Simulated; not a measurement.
**Carriers in ZnS (6H polytype, cell built by hand)**

Wanted: the gap, valleys, effective masses and constant-relaxation-time transport of ZnS (6H polytype, cell built by hand).

Program: an electronic-structure code. Level of theory: DFT r2SCAN, scalar-relativistic, plane waves, PAW; PAW set soft_1. Results are calculated unless marked as measured.

## 1. The structure

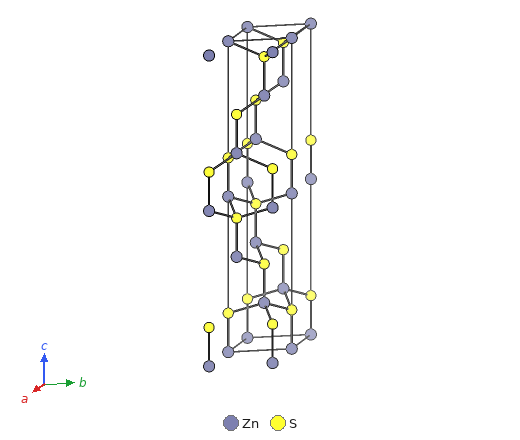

Start, viewed slightly off an axis; zinc blue, sulfur yellow. 2×1×1 cells are drawn. Bonds to atoms that aren't drawn are left out. Some periodic images of atoms are drawn too.

## 2. A first look on a coarse mesh

A cheap first run: it tells metal from semiconductor and sets the mesh and the occupations of what follows.

input.yaml

```yaml
crystal:
  lattice:
    - [3.823, 0.0, 0.0]
    - [-1.9115, 3.310815, 0.0]
    - [0.0, 0.0, 18.728799]
  atoms:
    - { symbol: Zn, position: [0.0, 0.0, 0.0] }
    - { symbol: Zn, position: [0.333333, 0.666667, 0.166667] }
    - { symbol: Zn, position: [0.666667, 0.333333, 0.333333] }
    - { symbol: Zn, position: [0.0, 0.0, 0.5] }
    - { symbol: Zn, position: [0.666667, 0.333333, 0.666667] }
    - { symbol: Zn, position: [0.333333, 0.666667, 0.833333] }
    - { symbol: S, position: [0.0, 0.0, 0.125] }
    - { symbol: S, position: [0.333333, 0.666667, 0.291667] }
    - { symbol: S, position: [0.666667, 0.333333, 0.458333] }
    - { symbol: S, position: [0.0, 0.0, 0.625] }
    - { symbol: S, position: [0.666667, 0.333333, 0.791667] }
    - { symbol: S, position: [0.333333, 0.666667, 0.958333] }
kpoints:
  mp_grid: { grid: [6, 6, 1] }
hamiltonian:
  xc: r2scan
  pseudopotentials: { kind: paw, paw: { folder: soft_1 } }
scf:
  occupations: { method: gaussian, width: 0.1 }
output:
  forces: true
  stress: true
  eigenvalues: true
```

Launch:

```bash
$ dft run input.yaml --threads 4 --pin off --max-ram 10240MiB --backend cpu --events-out ev --progress --plain --runs-dir out
```

Numbers of over 12 decimals in the logs are rounded to 6 here.

The log of the run:

```text
Warning: the atoms were moved onto the symmetric positions of the space group found under crystal.symmetry.tolerance 1.0e-5 (fractional; no operation is sought that the atoms, as they stand in a round, miss by more than twice it, and no atom is moved by as much as it), and the run uses the moved positions. Before a round's move an operation carried an atom to 3.82e-6 Å from where it should land, the largest such dist [...]
Engine: dft, x86_64-unknown-linux-gnu
Pseudopotentials: kind: paw
Pseudopotential: Zn, paw, valence charge 12, recommended cutoff 500 eV (meta_gga), soft_1/Zn.paw
Pseudopotential: S, paw, valence charge 6, recommended cutoff 500 eV (meta_gga), soft_1/S.paw
Functional definition: r2SCAN
  parameter k0 = 0.174
  parameter k1 = 0.065
  parameter a1 = 4.9479
  exchange = r2scan_x(k0 = k0, k1 = k1, a1 = a1)
  correlation = r2scan_c
Crystal: 12 atoms, lattice volume = 237.055 Å³
Basis set: ecut = 500 eV, 5943 PW (Γ), exchange–correlation on 120×120×576 points (64 copies of the dense FFT grid, shifted against one another)
Bands: 66, of which v1, the nominal top of the filled ones, is band 54 counted from 1 (53 counted from 0)
Symmetry: 12 space group operations
Space group: P63mc (ITA 186), of the structure as read, at distance tolerance 6.2e-5 Å
k-points: 7 of 36
Non-local potential: Zn, projectors of the file, l = 0: 2, l = 1: 2, l = 2: 3, l = 3: 1
Non-local potential: S, projectors of the file, l = 0: 2, l = 1: 2, l = 2: 1
PAW form: soft (Blöchl's): semilocal exchange-correlation on the pseudo side does not see the compensation charge
PAW frozen core: Zn, regenerated for the run's functional (the file was generated under x = pbe(κ = 0.804, μ = 0.219515), c = pbe(β = 0.066725))
PAW frozen core: S, regenerated for the run's functional (the file was generated under x = pbe(κ = 0.804, μ = 0.219515), c = pbe(β = 0.066725))
PAW one-centre angular grid: Zn, 590 points (default); XC on 160 Gauss nodes
PAW one-centre angular grid: S, 302 points (default); XC on 160 Gauss nodes
Initial density: superposition of atomic densities (chi_scale 0.1, normalization cell, long waves kept (reshape's long-wave potential 0.00 eV rms))
Initial wavefunctions: pseudopotential atomic-orbital guess
Functional: x = r2scan, c = r2scan; τ floored in thin density (d = 2e-4 eV/Å³)
SCF iter   1: F=—  HF=-25401.003453 eV  |F-HF|=—  |Δ(HF+E_count)|=         —  Δρ=5.33e-2  dr2=3.55e0  dr2_τ=8.30e-2  ethr=3.10e-3  ⟨swp⟩=11.7  Hψ=2517  notcnv=0
preconditioner: auto → Resta (q_TF=auto, 2.393 Å⁻¹)  ε∞=5.6  [insulator: Δε(μ)=2.764 eV  Ē_g=11.750 eV  σ=0.100 eV  W_gap=1.00  n_scr=68 (ndim 8)  ℏωp=25.1 eV  f_vac=0.002  D(μ)=0.00/eV (n_scr^D=0)  ε∞_Penn≈5.6]
SCF iter   2: F=—  HF=-25400.655946 eV  |F-HF|=—  |Δ(HF+E_count)|=   3.48e-1  Δρ=1.81e-2  dr2=6.04e-1  dr2_τ=9.11e-3  ethr=3.10e-3  ⟨swp⟩=2.0  Hψ=920  notcnv=0  defer=32
SCF iter   3: F=—  HF=-25400.688088 eV  |F-HF|=—  |Δ(HF+E_count)|=   3.21e-2  Δρ=1.28e-2  dr2=2.56e-1  dr2_τ=2.53e-3  ethr=5.59e-4  ⟨swp⟩=2.0  Hψ=893  notcnv=0  defer=17
automatic band count: iteration 3 solves 63 bands in place of 66: the levels show a gap, and the empty bands left out lie too high to hold charge; the band table lists the bands solved (type scf.n_extra_bands for more)
SCF iter   4: F=—  HF=-25400.684684 eV  |F-HF|=—  |Δ(HF+E_count)|=   3.40e-3  Δρ=3.51e-3  dr2=1.85e-2  dr2_τ=2.10e-4  ethr=2.37e-4  ⟨swp⟩=2.1  Hψ=807  notcnv=0  defer=10
automatic band count: iteration 4 solves 62 bands in place of 63: the levels show a gap, and the empty bands left out lie too high to hold charge; the band table lists the bands solved (type scf.n_extra_bands for more)
SCF iter   5: F=—  HF=-25400.688859 eV  |F-HF|=—  |Δ(HF+E_count)|=   4.18e-3  Δρ=8.59e-4  dr2=1.01e-3  dr2_τ=8.81e-5  ethr=1.71e-5  ⟨swp⟩=3.0  Hψ=1061  notcnv=0  defer=10
SCF iter   6: F=—  HF=-25400.689104 eV  |F-HF|=—  |Δ(HF+E_count)|=   2.45e-4  Δρ=3.74e-4  dr2=2.19e-4  dr2_τ=2.26e-6  ethr=9.32e-7  ⟨swp⟩=2.0  Hψ=748  notcnv=0  defer=10
SCF iter   7: F=—  HF=-25400.689189 eV  |F-HF|=—  |Δ(HF+E_count)|=   8.50e-5  Δρ=1.73e-4  dr2=3.58e-5  dr2_τ=3.46e-7  ethr=2.03e-7  ⟨swp⟩=2.0  Hψ=728  notcnv=0  defer=10
SCF iter   8: F=—  HF=-25400.689032 eV  |F-HF|=—  |Δ(HF+E_count)|=   1.57e-4  Δρ=7.17e-5  dr2=5.32e-6  dr2_τ=7.18e-8  ethr=3.32e-8  ⟨swp⟩=2.0  Hψ=752  notcnv=0  defer=10
SCF iter   9: F=—  HF=-25400.689036 eV  |F-HF|=—  |Δ(HF+E_count)|=   3.18e-6  Δρ=1.06e-5  dr2=1.96e-7  dr2_τ=3.33e-9  ethr=4.93e-9  ⟨swp⟩=2.0  Hψ=687  notcnv=0  defer=10
SCF iter  10: F=-25400.689036 eV  HF=-25400.689036 eV  |F-HF|=3.74e-9  |Δ(HF+E_count)|=   1.44e-7  Δρ=2.41e-6  dr2=1.52e-8  dr2_τ=1.00e-9  ethr=9.26e-11  ⟨swp⟩=11.7  Hψ=2240  notcnv=0
SCF 1 converged in 10 iterations: F = -25400.689036 eV  dr2 = 1.52e-8
  greatest PAW one-centre occupation: 0.983 electrons in one spin orbital (limit 2), on the Zn atom at site 3 (counted from 0), in its partial waves of l = 2
SCF converged after 10 iterations
Free energy (F): -25400.689036 eV
Harris-Foulkes:  -25400.689036 eV  (|F-HF|=3.74e-9)
Internal energy: -25400.689036 eV  (E = F + TS)
E sigma→0 (E₀):  -25400.689036 eV
Fermi energy:    6.821541 eV
--- Per-component energies (eV) ---
  E_band       = -18.862259
  E_kinetic    = 1509.258584
  E_local      = -13659.407691  (includes V_loc(G=0)·N_el)
  E_nonlocal   = 5165.216387
  E_hartree    = 5222.970103
  E_xc         = -922.728254
  E_vxc        = -841.493679  (∫ρ·V_xc dr)
  E_paw        = -15200.541136  (= ΣΔE_a)
  E_vpaw       = -2679.204418  (= ΣTr[D̂ρ^β])
  E_aug_tail   = 0.000427  (compensation charges beyond the density's cutoff)
  E_vtau       = 40.831455  (kinetic-family band-sum trace: ∫τ·v_τ [+ j·A + Jᵃ·Aᵃ] dr)
  E_ewald      = -7513.703156
  E_core_change = -1.754301  (= ΣΔE_core)
  E_smearing   = -0.000000  (= −TS)
  E_closure    = -0.000000  (closes the sum)
  Σ components = -25400.689036   (vs F -25400.689036, Δ=0.00e0)
--- Forces (eV/Å), atoms counted from 1 ---
  atom   1  Zn     0.00000000     0.00000000    -0.00601384
  atom   2  Zn     0.00000000    -0.00000000     0.00726312
  atom   3  Zn     0.00000000    -0.00000000    -0.00284961
  atom   4  Zn     0.00000000    -0.00000000    -0.00601384
  atom   5  Zn     0.00000000     0.00000000     0.00726312
  atom   6  Zn     0.00000000     0.00000000    -0.00284961
  atom   7  S      0.00000000     0.00000000     0.02794662
  atom   8  S     -0.00000000     0.00000000    -0.00012055
  atom   9  S      0.00000000     0.00000000    -0.02622524
  atom  10  S      0.00000000    -0.00000000     0.02794662
  atom  11  S     -0.00000000    -0.00000000    -0.00012055
  atom  12  S      0.00000000    -0.00000000    -0.02622524
  max |Σ_I F_I| component: 1.00e-6 eV/Å
--- Stress (GPa, compression-positive) ---
       -0.696082       0.000000       0.000000
        0.000000      -0.696082      -0.000000
        0.000000      -0.000000      -0.564691
  P = ⅓ Tr σ = -0.6523 GPa (-6.523 kbar)
--- Band table (eV; the first three rows and the last of 7) ---
  k-point 0: bands = [... 50 lower, 5.2345, 5.4574, 5.4780, 5.4780, 8.1625, 9.1721, 9.2249, 9.3009, ... 4 higher]
  k-point 1: bands = [... 50 lower, 4.9483, 4.9557, 5.2276, 5.2536, 9.2517, 9.9375, 10.1009, 10.1677, ... 4 higher]
  k-point 2: bands = [... 50 lower, 4.4325, 4.4391, 4.6981, 4.8038, 9.4724, 9.5580, 9.9813, 10.0125, ... 4 higher]
  k-point 6: bands = [... 50 lower, 3.5569, 3.9122, 3.9679, 3.9679, 10.3024, 10.3024, 10.3149, 11.2640, ... 4 higher]
```

It took 39 s on 4 threads of Intel Xeon at 2.50GHz (Skylake/Cascade Lake), shared host; peak memory 1 GiB; 55 s of CPU time.

The column dr2 measures how far the density is from self-consistency, as an energy; F and HF (Harris–Foulkes) agree once it is small.

A gap read on the k-mesh alone can miss the band edges.

This step gave:

* free energy: -25400.6890 eV
* pressure: -0.6523 GPa
* energy per atom: -2116.7241 eV
* volume per atom: 19.75 Å³/atom
* VBM k: 0, 0, 0
* CBM k: 0, 0, 0
* gap on the ground-state mesh: 2.685 eV
* direct gap on the ground-state mesh: 2.685 eV

The cell starts near rest (-0.7 GPa), and the mesh shows a gap of 2.68 eV.

## 3. Relaxation

Gaps and masses hang on the geometry, which is therefore relaxed at this level first.

input.yaml: that of step 2 with these lines changed.

```diff
@@ -24,3 +24,3 @@
 scf:
-  occupations: { method: gaussian, width: 0.1 }
+  occupations: { method: gaussian, width: 0.02 }
 output:
@@ -29 +29,10 @@
   eigenvalues: true
+  write_density: true
+  write_potential: true
+  elf: true
+  volumetric_format: npy
+relax:
+  adjacent_minimum: "off"
+  f_tol: 0.005
+  max_steps: 80
+  cell: { stress_tol: 0.05 }
```

The log of the run:

```text
[...]
Crystal: 12 atoms, lattice volume = 237.055 Å³
Basis set: ecut = 500 eV, 5943 PW (Γ), exchange–correlation on 120×120×576 points (64 copies of the dense FFT grid, shifted against one another)
Bands: 66, of which v1, the nominal top of the filled ones, is band 54 counted from 1 (53 counted from 0)
Symmetry: 12 space group operations
[...]
k-points: 7 of 36
[...]
SCF iter   1: F=—  HF=-25401.003984 eV  |F-HF|=—  |Δ(HF+E_count)|=         —  Δρ=5.33e-2  dr2=3.54e0  dr2_τ=8.28e-2  ethr=3.10e-3  ⟨swp⟩=9.9  Hψ=2381  notcnv=0  defer=2
[...]
SCF iter  10: F=-25400.689036 eV  HF=-25400.689036 eV  |F-HF|=1.49e-10  |Δ(HF+E_count)|=   9.92e-8  Δρ=1.98e-6  dr2=1.16e-8  dr2_τ=8.16e-10  ethr=9.26e-11  ⟨swp⟩=19.3  Hψ=4394  notcnv=0
SCF 1 converged in 10 iterations: F = -25400.689036 eV  dr2 = 1.16e-8
[...]
relax step   1: F+E_penalty+E_count = -25400.68903570 eV  Δ(F+E_penalty+E_count) = +0.000e0 eV  max|allowed force component| = 2.794e-2 eV/Å  Δτ_max = 0.0000 Å  P = -0.652 GPa  Ω = 237.055 Å³  (10 SCF iters, dr2 threshold 1.00e-7 eV, accepted)
Crystal: 12 atoms, lattice volume = 235.786 Å³
Basis set: ecut = 500 eV, 5931 PW (Γ), exchange–correlation on 120×120×576 points (64 copies of the dense FFT grid, shifted against one another)
[...]
iter 1 solved again at ethr=2.54e-7 eV; its pass at ethr=3.10e-3 eV (dr2=2.74e-4 eV) is discarded
[...]
SCF iter   5: F=-25400.693260 eV  HF=-25400.693260 eV  |F-HF|=9.55e-8  |Δ(HF+E_count)|=   3.72e-6  Δρ=2.20e-5  dr2=1.16e-6  dr2_τ=3.01e-8  ethr=1.11e-9  ⟨swp⟩=12.9  Hψ=4424  notcnv=0
SCF 2 converged in 5 iterations: F = -25400.693260 eV  dr2 = 1.16e-6
[...]
relax step   2: F+E_penalty+E_count = -25400.69326016 eV  Δ(F+E_penalty+E_count) = -4.224e-3 eV  max|allowed force component| = 8.174e-3 eV/Å  Δτ_max = 0.0031 Å  P = -0.244 GPa  Ω = 235.786 Å³  energy of the carried Pulay correction = +4.209e-4 eV  (5 SCF iters, dr2 threshold 1.20e-6 eV, accepted)
Crystal: 12 atoms, lattice volume = 235.033 Å³
Basis set: ecut = 500 eV, 5895 PW (Γ), exchange–correlation on 120×120×576 points (64 copies of the dense FFT grid, shifted against one another)
[...]
SCF iter   6: F=-25400.694086 eV  HF=-25400.694086 eV  |F-HF|=2.36e-8  |Δ(HF+E_count)|=   8.34e-9  Δρ=6.00e-6  dr2=8.34e-8  dr2_τ=1.21e-9  ethr=1.43e-10  ⟨swp⟩=10.0  Hψ=3937  notcnv=0
SCF 3 converged in 6 iterations: F = -25400.694086 eV  dr2 = 8.34e-8
relax step   3: F+E_penalty+E_count = -25400.69408600 eV  Δ(F+E_penalty+E_count) = -8.258e-4 eV  max|allowed force component| = 1.599e-3 eV/Å  Δτ_max = 0.0007 Å  P = +0.005 GPa  Ω = 235.033 Å³  energy of the carried Pulay correction = +6.716e-4 eV  (6 SCF iters, dr2 threshold 1.54e-7 eV, accepted)
[...]
SCF iter   6: F=-25400.693457 eV  HF=-25400.693457 eV  |F-HF|=6.55e-11  |Δ(HF+E_count)|=  1.09e-10  Δρ=1.86e-7  dr2=5.30e-11  dr2_τ=7.20e-13  ethr=1.00e-12  ⟨swp⟩=10.9  Hψ=3043  notcnv=0
SCF 4 converged in 6 iterations: F = -25400.693457 eV  dr2 = 5.30e-11
relax step   4: F+E_penalty+E_count = -25400.69345703 eV  Δ(F+E_penalty+E_count) = +6.290e-4 eV  max|allowed force component| = 1.567e-3 eV/Å  Δτ_max = 0.0000 Å  P = +0.002 GPa  Ω = 235.033 Å³  stress off target by 7.47e-3 GPa  SCF on the basis re-selected at this cell (its energy is not comparable with the rows above)  (6 SCF iters)
basis re-selected at this cell: Δ(F+E_penalty+E_count) = +6.290e-4 eV, ΔP = -0.003 GPa vs the last step (what re-selecting the basis moved, of the pressure what is left beyond the Pulay correction that the steps carried, after the strain that the cell walked since its last selection, with what the two solves' SCF thresholds leave and, on support functions, any second-order correction that the steps lacked; it is no m [...]
SCF converged after 6 iterations
Free energy (F): -25400.693457 eV
[...]
Internal energy: -25400.693457 eV  (E = F + TS)
E sigma→0 (E₀):  -25400.693457 eV
Fermi energy:    6.952981 eV
[...]
--- Forces (eV/Å), atoms counted from 1 ---
  atom   1  Zn    -0.00000000     0.00000000    -0.00156722
  atom   2  Zn    -0.00000000    -0.00000000     0.00006039
  atom   3  Zn     0.00000000    -0.00000000    -0.00036177
  atom   4  Zn    -0.00000000    -0.00000000    -0.00156722
  atom   5  Zn    -0.00000000     0.00000000     0.00006039
  atom   6  Zn    -0.00000000     0.00000000    -0.00036177
  atom   7  S      0.00000000     0.00000000     0.00150053
  atom   8  S     -0.00000000     0.00000000     0.00006383
  atom   9  S     -0.00000000     0.00000000     0.00030348
  atom  10  S     -0.00000000    -0.00000000     0.00150053
  atom  11  S      0.00000000    -0.00000000     0.00006383
  atom  12  S      0.00000000    -0.00000000     0.00030348
  max |Σ_I F_I| component: 1.52e-6 eV/Å
--- Stress (GPa, compression-positive) ---
       -0.000398       0.000000       0.000000
        0.000000      -0.000398       0.000000
        0.000000       0.000000       0.007470
  P = ⅓ Tr σ = 0.0022 GPa (0.022 kbar)
--- Band table (eV; the first three rows and the last of 7) ---
  k-point 0: bands = [... 50 lower, 5.3457, 5.5646, 5.5923, 5.5923, 8.3136, 9.3165, 9.3712, 9.4451, ... 8 higher]
  k-point 1: bands = [... 50 lower, 5.0554, 5.0623, 5.3319, 5.3643, 9.3991, 10.0862, 10.2488, 10.3113, ... 8 higher]
  k-point 2: bands = [... 50 lower, 4.5328, 4.5374, 4.7949, 4.9077, 9.5895, 9.6736, 10.0958, 10.1312, ... 8 higher]
  k-point 6: bands = [... 50 lower, 3.6389, 3.9979, 4.0535, 4.0535, 10.4042, 10.4042, 10.4115, 11.3741, ... 8 higher]
--- Relaxed structure (3 steps of the walk, 3 accepted, 1 SCFs on fresh bases) ---
  F+E_penalty+E_count = -25400.69345703 eV   max|allowed force component| = 1.567e-3 eV/Å   (the final SCF, on the basis selected at the relaxed cell)
  cell:  # Å, volume = 235.0332 Å³
    - [3.810452, 0.0, 0]
    - [-1.905226, 3.299948, -3.2287302252738567e-19]
    - [0, -1.826445703872797e-18, 18.691563]
  atoms:
    - { symbol: Zn, position: [0, 0, 3.4542223254588e-5] }
    - { symbol: Zn, position: [0.333333, 0.666667, 0.166812] }
    - { symbol: Zn, position: [0.666667, 0.333333, 0.333275] }
    - { symbol: Zn, position: [0, 0, 0.500035] }
    - { symbol: Zn, position: [0.666667, 0.333333, 0.666812] }
    - { symbol: Zn, position: [0.333333, 0.666667, 0.833275] }
    - { symbol: S, position: [0, 0, 0.125103] }
    - { symbol: S, position: [0.333333, 0.666667, 0.291644] }
    - { symbol: S, position: [0.666667, 0.333333, 0.458131] }
    - { symbol: S, position: [0, 0, 0.625103] }
    - { symbol: S, position: [0.666667, 0.333333, 0.791644] }
    - { symbol: S, position: [0.333333, 0.666667, 0.958131] }
```

Wall time 2.5 min (4 threads); peak memory 1.1 GiB; 3.6 min of CPU time.

Step by step:

| step | energy less that of the first step (eV) | largest force component (eV/Å) | pressure (GPa) | volume (Å³) |
| --- | --- | --- | --- | --- |
| 1 | 0.0000 | 0.0279 | -0.65 | 237.06 |
| 2 | -0.0042 | 0.0082 | -0.24 | 235.79 |
| 3 | -0.0050 | 0.0016 | 0.00 | 235.03 |
| 4* | -0.0044 | 0.0016 | 0.00 | 235.03 |

Relaxation steps marked * repeat the geometry before them on a plane-wave basis chosen anew for their cell, so energy and pressure can jump there.

Forces are held to the 12 operations that the run works with; a distortion that breaks them can't arise in this run.

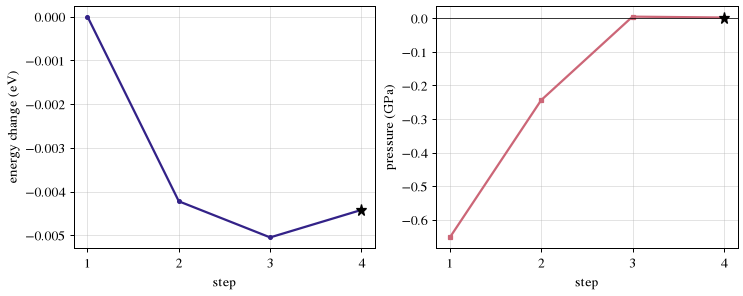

Energy and pressure along the relaxation. Stars mark steps on a basis chosen anew.

| conventional cell, symmetrised | before | after | change |
| --- | --- | --- | --- |
| a (Å) | 3.823 | 3.810 | -0.3 % |
| b (Å) | 3.823 | 3.810 | -0.3 % |
| c (Å) | 18.729 | 18.692 | -0.2 % |
| volume (Å³/atom) | 19.75 | 19.59 | -0.9 % |

Numbers from this step:

* free energy: -25400.6935 eV
* pressure: 0.002225 GPa
* energy per atom: -2116.7245 eV
* volume per atom: 19.59 Å³/atom
* gap on the ground-state mesh: 2.721 eV
* direct gap on the ground-state mesh: 2.721 eV

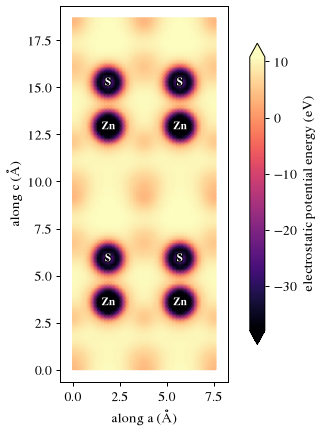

Electrostatic potential energy in the ac plane at fractional y = 0.000, with atoms of Zn and S within 0.2 Å of it. With pseudopotentials it is smooth inside the atoms' cores, unlike the true potential. The map starts off the cell's origin, so that atoms lie inside it.

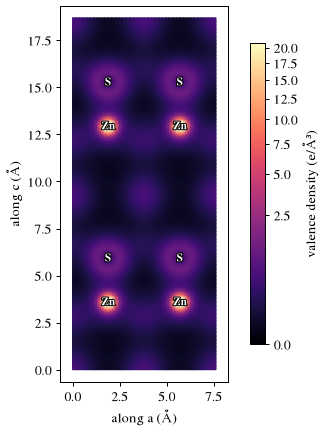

Valence density in the ac plane at fractional y = 0.000, with atoms of Zn and S within 0.2 Å of it. It is the smooth field of the valence electrons, not physical close to the nuclei. The map starts off the cell's origin, so that atoms lie inside it. The colour scale is stretched toward low values.

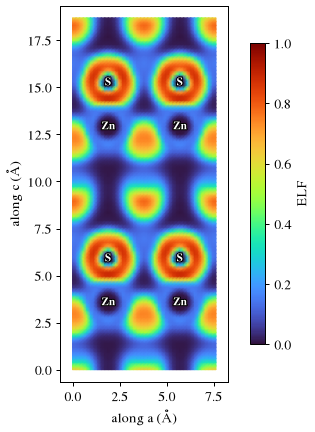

ELF in the ac plane at fractional y = 0.000, with atoms of Zn and S within 0.2 Å of it. It is the smooth field of the valence electrons, not physical close to the nuclei. The map starts off the cell's origin, so that atoms lie inside it.

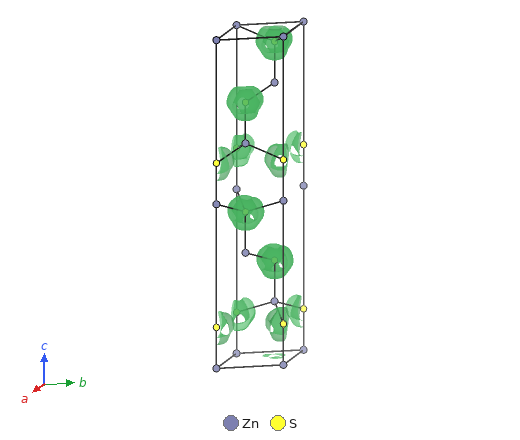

Surface of ELF = 0.82. Bonds to atoms that aren't drawn are left out.

The relaxation ends with a largest force component of 0.0016 eV/Å and a pressure of 0.00 GPa.

(Part 1 of 3 ends here.)

[Launcher and loader lines and one remark on files are left out of these logs.]

[Logs are printed without paths, hosts, clocks, repeated set-up lines and the standing remarks that a program may print on its own settings, such as how far it seeks lower states.]

[Hosts, paths, dates, database ids (printed as entryN), source tags and the programs' standing remarks are cut or masked in the printed files.]
